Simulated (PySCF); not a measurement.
# C$_{5}$H$_{14}$O$_{3}$Si: what the fields show

```yaml
atoms:
  - { symbol: C, position_ang: [-2.0099, -1.1306, 1.1194] }
  - { symbol: C, position_ang: [-1.5570, 0.1737, 0.4759] }
  - { symbol: C, position_ang: [-0.1813, 0.0637, -0.2014] }
  - { symbol: C, position_ang: [-0.1265, -1.0521, -1.2604] }
  - { symbol: O, position_ang: [1.1242, -1.0448, -1.8840] }
  - { symbol: O, position_ang: [0.1240, 1.2314, -0.9538] }
  - { symbol: C, position_ang: [0.2815, 2.4253, -0.2148] }
  - { symbol: O, position_ang: [0.7759, -0.1479, 0.7691] }
  - { symbol: Si, position_ang: [2.3319, -0.6099, 0.5789] }
  - { symbol: H, position_ang: [-2.2687, -1.8716, 0.3678] }
  - { symbol: H, position_ang: [-1.2160, -1.5263, 1.7478] }
  - { symbol: H, position_ang: [-2.8861, -0.9510, 1.7380] }
  - { symbol: H, position_ang: [-1.4765, 0.9403, 1.2487] }
  - { symbol: H, position_ang: [-2.2800, 0.5080, -0.2708] }
  - { symbol: H, position_ang: [-0.9371, -0.9010, -1.9841] }
  - { symbol: H, position_ang: [-0.2292, -2.0233, -0.7777] }
  - { symbol: H, position_ang: [1.2674, -0.1488, -2.2164] }
  - { symbol: H, position_ang: [0.8461, 2.2437, 0.7022] }
  - { symbol: H, position_ang: [0.8393, 3.1045, -0.8574] }
  - { symbol: H, position_ang: [-0.6888, 2.8697, 0.0274] }
  - { symbol: H, position_ang: [2.7250, -0.3649, 1.9667] }
  - { symbol: H, position_ang: [3.0679, 0.2578, -0.3401] }
  - { symbol: H, position_ang: [2.4689, -2.0189, 0.2292] }
```

Geometry: GFN2-xTB.

Computed with PBE0/pcSseg-1, SCF density, gas phase, non-relativistic in PySCF.

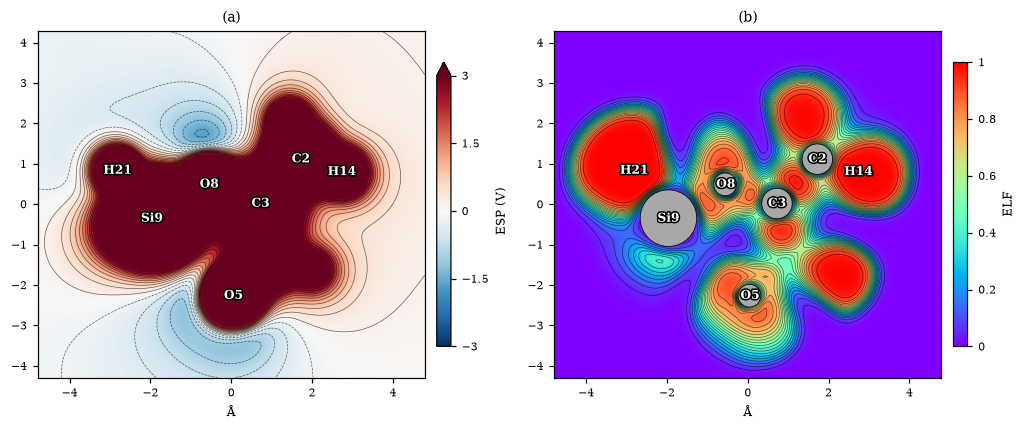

Figure 1. (a) electrostatic potential; (b) electron localisation function on the plane of atoms O8, Si9 and H21. Grey discs cover the atomic cores in the ELF map.

### Describe what can be read from this map.

Atoms in the plane: C, O, Si and H.
C–O (1.38 Å): the ELF peaks at about 0.90 between the atoms: a polar covalent bond.
C–C (1.54 Å): the ELF peaks at about 0.95 between the atoms: a shared electron pair.
Si–O (1.63 Å): the ELF peaks at about 0.85 between the atoms (a shared but strongly polarised pair).
C–H (1.09 Å): the ELF climbs to about 1 towards the hydrogen, as it does in any bond to H; a covalent bond by its length.
Si–H (1.46 Å): the ELF climbs to about 1 towards the hydrogen.
The ELF also peaks beside O8, away from the bonds: lone-pair regions.
In this plane, outside the dense part of the molecule, the potential is most negative (−1.6 V) near O8.

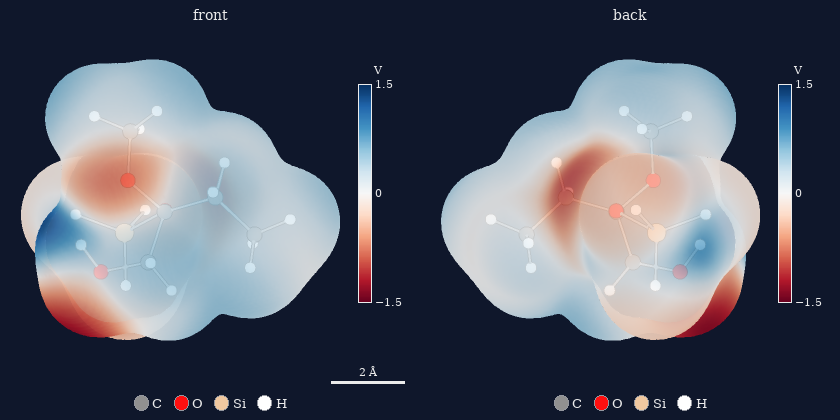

Figure 2. The molecular electrostatic potential painted on the density surface at 0.001 e/bohr³, seen from the front and from behind; the colour scale runs from red (negative) to blue (positive).

### Where is the surface potential most negative and most positive?

The most negative region (about −1.3 V, or −30 kcal/mol for a unit charge) lies over O5, the most positive (about +1.2 V, or +28 kcal/mol for a unit charge) over H17. O5 is a likely acceptor of a hydrogen bond.

### What dipole moment does the calculation give?

Its dipole moment is 1.96 D.

Time and hardware: the PBE0/pcSseg-1 NMR shielding run behind this (23 atoms in its input) took 2 min (wall time) on one thread of Arm Neoverse N1, with a peak memory of 1.1 GiB. The host was shared with other jobs, which can slow a run.
